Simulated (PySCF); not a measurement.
Run report: CH₅NO₂, spin–spin coupling calculation

CH₅NO₂, SMILES O=CO.N, computed with B3LYP/pcJ-1 indirect spin-spin coupling, non-relativistic, gas phase (PySCF 2.14.0).

The geometry comes from this level: PBE0-D3(BJ)/def2-TZVPD.

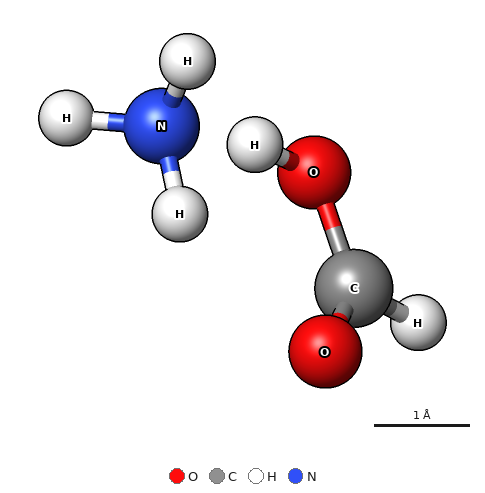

Figure 1. The structure as given in the input (ball-and-stick view, seen at a tilt).

## Input file
```
{"job": {"kind": "j", "xc": "B3LYP", "basis": "pcJ-1"}, "charge": 0, "multiplicity": 1, "parts": [{"atoms": "0-4", "charge": 0, "multiplicity": 1}, {"atoms": "5-8", "charge": 0, "multiplicity": 1}]}
O      0.884266    -0.667040     0.633200
C      0.239896     0.402294     0.220475
O      0.445126     1.004306    -0.804238
H      1.585459    -0.908883    -0.057202
H     -0.537509     0.698368     0.942312
N      2.640364    -1.058206    -1.370355
H      3.628976    -0.903061    -1.215231
H      2.543306    -1.867707    -1.971045
H      2.265980    -0.251080    -1.861550
```

The first line tells a small driver script what to run in PySCF; the rest is the geometry in Å.

Launched with:
```bash
OMP_NUM_THREADS=1 python <driver script> task.json out
```

## Log
```
coarse grid: 7424 points
cycle   1  E = -246.1387597192  dE =  4.504e-01  |g| = 1.002e+00  |ddm| = 2.152e+00
cycle   2  E = -245.7461067926  dE =  3.927e-01  |g| = 1.779e+00  |ddm| = 1.582e+00
cycle   3  E = -246.2947344681  dE = -5.486e-01  |g| = 3.298e-01  |ddm| = 1.186e+00
cycle   4  E = -246.3131799812  dE = -1.845e-02  |g| = 9.782e-02  |ddm| = 2.234e-01
cycle   5  E = -246.3146271806  dE = -1.447e-03  |g| = 2.549e-02  |ddm| = 5.318e-02
cycle   6  E = -246.3147452377  dE = -1.181e-04  |g| = 7.408e-03  |ddm| = 1.644e-02
cycle   7  E = -246.3147550502  dE = -9.812e-06  |g| = 1.979e-03  |ddm| = 4.837e-03
final grid: 71480 points
cycle   8  E = -246.3589546790  dE = -1.070e-04  |g| = 8.261e-03  |ddm| = 1.136e-02
cycle   9  E = -246.3589369095  dE =  1.777e-05  |g| = 1.265e-02  |ddm| = 1.071e-02
cycle  10  E = -246.3589659002  dE = -2.899e-05  |g| = 1.868e-03  |ddm| = 7.051e-03
cycle  11  E = -246.3589663626  dE = -4.624e-07  |g| = 9.266e-04  |ddm| = 1.462e-03
cycle  12  E = -246.3589665111  dE = -1.485e-07  |g| = 1.632e-04  |ddm| = 5.197e-04
cycle  13  E = -246.3589665154  dE = -4.345e-09  |g| = 2.387e-05  |ddm| = 8.728e-05
cycle  14  E = -246.3589665155  dE = -9.078e-11  |g| = 6.027e-06  |ddm| = 1.521e-05
converged SCF energy = -246.3589665155

Indirect spin-spin couplings (Hz)
  i      j    bonds     total        FC       PSO       DSO        SD
  0 O    1 C    1     33.473    24.815     8.426    -0.115     0.346
  0 O    2 O    2     -8.276    -0.487    -9.055    -0.045     1.311
  0 O    3 H    1    -69.292   -63.886    -5.203    -0.424     0.221
  0 O    4 H    2    -35.809   -36.777     0.740     0.207     0.022
  0 O    5 N   99      5.729     5.655    -0.098     0.006     0.165
  0 O    6 H   99      0.482     0.559    -0.107     0.124    -0.094
  0 O    7 H   99      0.508     0.587    -0.108     0.123    -0.093
  0 O    8 H   99      1.602     1.360     0.135     0.029     0.078
  1 C    2 O    1     28.580    16.804    13.893    -0.078    -2.039
  1 C    3 H    2     -6.449    -4.759    -1.095    -0.433    -0.162
  1 C    4 H    1    217.479   216.653    -0.778     1.199     0.405
  1 C    5 N   99      1.005     0.951     0.041     0.006     0.006
  1 C    6 H   99     -0.151     0.005     0.171    -0.302    -0.024
  1 C    7 H   99     -0.151     0.004     0.172    -0.303    -0.024
  2 O    3 H    3      0.734    -1.774     2.006     0.018     0.484
  2 O    4 H    2    -10.934   -12.335     1.254     0.421    -0.274
  2 O    5 N   99      0.761     0.757    -0.020     0.004     0.020
  2 O    8 H   99      0.508     0.451     0.379    -0.287    -0.035
  3 H    4 H    3     13.161    13.473     4.109    -4.405    -0.016
  3 H    5 N   99      3.016     3.086     0.646    -0.471    -0.246
  3 H    8 H   99     -0.601    -1.003    -1.658     1.865     0.195
  4 H    5 N   99     -3.438    -3.475    -0.111     0.144     0.005
  4 H    8 H   99     -0.322    -0.186     1.309    -1.447     0.001
  5 N    6 H    1    -67.236   -63.964    -2.944    -0.134    -0.195
  5 N    7 H    1    -67.159   -63.884    -2.947    -0.134    -0.194
  5 N    8 H    1    -68.939   -66.173    -2.438    -0.157    -0.170
  6 H    7 H    2    -10.559   -11.452     5.504    -5.087     0.476
  6 H    8 H    2    -10.738   -11.509     5.198    -4.886     0.459
  7 H    8 H    2    -10.680   -11.449     5.206    -4.893     0.457

== part 1 alone, relaxed ==
coarse grid: 4504 points
cycle   1  E = -189.5748663675  dE =  5.283e-01  |g| = 9.410e-01  |ddm| = 1.787e+00
cycle   2  E = -189.1565999872  dE =  4.183e-01  |g| = 1.776e+00  |ddm| = 1.487e+00
cycle   3  E = -189.7109657097  dE = -5.544e-01  |g| = 3.276e-01  |ddm| = 1.128e+00
cycle   4  E = -189.7288642875  dE = -1.790e-02  |g| = 9.149e-02  |ddm| = 2.069e-01
cycle   5  E = -189.7301739296  dE = -1.310e-03  |g| = 1.683e-02  |ddm| = 4.604e-02
cycle   6  E = -189.7302310428  dE = -5.711e-05  |g| = 4.276e-03  |ddm| = 1.234e-02
cycle   7  E = -189.7302345587  dE = -3.516e-06  |g| = 6.566e-04  |ddm| = 2.868e-03
final grid: 44368 points
cycle   8  E = -189.7717113129  dE = -9.446e-05  |g| = 4.530e-03  |ddm| = 7.835e-03
cycle   9  E = -189.7717034038  dE =  7.909e-06  |g| = 7.800e-03  |ddm| = 5.357e-03
cycle  10  E = -189.7717137886  dE = -1.038e-05  |g| = 1.338e-03  |ddm| = 4.325e-03
cycle  11  E = -189.7717140398  dE = -2.512e-07  |g| = 6.371e-04  |ddm| = 9.661e-04
cycle  12  E = -189.7717141096  dE = -6.983e-08  |g| = 1.097e-04  |ddm| = 3.065e-04
cycle  13  E = -189.7717141117  dE = -2.071e-09  |g| = 1.015e-05  |ddm| = 6.919e-05
cycle  14  E = -189.7717141117  dE = -1.984e-11  |g| = 1.594e-06  |ddm| = 7.721e-06
converged SCF energy = -189.7717141117

Indirect spin-spin couplings (Hz)
  i      j    bonds     total        FC       PSO       DSO        SD
  0 O    1 C    1     36.099    28.787     7.159    -0.107     0.259
  0 O    2 O    2     -7.417    -0.380    -8.221    -0.049     1.233
  0 O    3 H    1    -73.100   -62.660   -10.136    -0.295    -0.009
  0 O    4 H    2    -45.097   -45.911     0.561     0.204     0.050
  1 C    2 O    1     27.131    16.080    13.878    -0.064    -2.764
  1 C    3 H    2     -7.322    -5.561    -1.021    -0.600    -0.141
  1 C    4 H    1    228.659   227.775    -0.733     1.150     0.468
  2 O    3 H    3      1.949    -1.388     2.659     0.077     0.599
  2 O    4 H    2     -9.462   -10.653     1.069     0.469    -0.346
  3 H    4 H    3     15.367    15.811     4.560    -4.992    -0.011

== part 2 alone, relaxed ==
coarse grid: 2928 points
cycle   1  E = -56.5226562185  dE = -7.985e-02  |g| = 4.129e-01  |ddm| = 1.173e+00
cycle   2  E = -56.4938136138  dE =  2.884e-02  |g| = 5.632e-01  |ddm| = 5.549e-01
cycle   3  E = -56.5588360408  dE = -6.502e-02  |g| = 1.966e-02  |ddm| = 3.146e-01
cycle   4  E = -56.5589001106  dE = -6.407e-05  |g| = 3.566e-03  |ddm| = 1.451e-02
cycle   5  E = -56.5589022363  dE = -2.126e-06  |g| = 1.796e-04  |ddm| = 1.941e-03
final grid: 27112 points
cycle   6  E = -56.5633076471  dE = -1.144e-05  |g| = 4.535e-03  |ddm| = 5.958e-03
cycle   7  E = -56.5633038012  dE =  3.846e-06  |g| = 6.423e-03  |ddm| = 5.651e-03
cycle   8  E = -56.5633117683  dE = -7.967e-06  |g| = 7.282e-05  |ddm| = 3.233e-03
cycle   9  E = -56.5633117692  dE = -9.390e-10  |g| = 5.967e-06  |ddm| = 3.602e-05
converged SCF energy = -56.5633117692

Indirect spin-spin couplings (Hz)
  i      j    bonds     total        FC       PSO       DSO        SD
  0 N    1 H    1    -61.798   -58.308    -3.183    -0.076    -0.231
  0 N    2 H    1    -61.798   -58.309    -3.183    -0.076    -0.231
  0 N    3 H    1    -61.797   -58.307    -3.183    -0.076    -0.231
  1 H    2 H    2    -10.192   -11.158     5.737    -5.256     0.484
  1 H    3 H    2    -10.193   -11.159     5.737    -5.256     0.484
  2 H    3 H    2    -10.193   -11.159     5.737    -5.256     0.484
```

## Key numbers

| quantity | value |
| --- | --- |
| outcome | converged |
| total energy | −246.358967 hartree |
| HOMO | −7.43 eV |
| LUMO | 0.48 eV |
| dipole moment | 2.98 D |
| hardware | 1 CPU thread, shared host |
| wall time | 19 s |
| peak memory | 0.9 GiB |

Hardware: one thread of Arm Neoverse V1. The machine was shared with other jobs.
